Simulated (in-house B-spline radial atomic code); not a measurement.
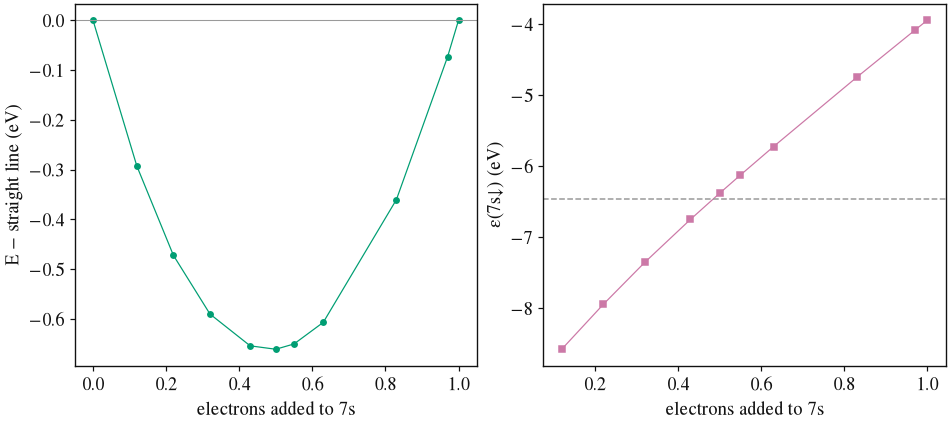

The occupation of the 7s shell is varied from Md⁺ ([Rn] 5f13 7s1 (high spin)) to Md ([Rn] 5f13 7s2 (high spin)), with spherical fractional occupations. The plot shows the total energy less the straight line between the end points, and the eigenvalue of 7s↓ (the dashed line is minus the energy to take the whole electron out). The values are computed.

Was this Hartree-Fock or a semilocal functional, and how does the plot tell?

It was a semilocal functional (LDA, GGA or meta-GGA): scalar-relativistic (spin-free one-electron X2C) RPBE, spin-polarised, spherical fractional occupations, Fermi nucleus, basis-set limit, computed with an in-house B-spline radial code. The curve is convex (below the straight line), with the largest deviation among the points computed, −0.66 eV, at 0.5. The end points differ by 6.47 eV, the energy to take the electron out. The eigenvalue, which is the slope of the energy (Janak's theorem), moves from −8.58 eV at 0.12 to −3.95 eV at 1; for a straight line it would stay constant, and a parabola would sag by an eighth of this change, scaled to a whole electron, 0.66 eV. Convexity is the delocalisation error: fractional charges are too low in energy. For an s shell Hartree-Fock would as a rule bend the other way.

Time and hardware: 11 timed runs behind this took 0.39 to 0.65 s of wall time each (median 0.43 s), on one thread (processor not recorded).
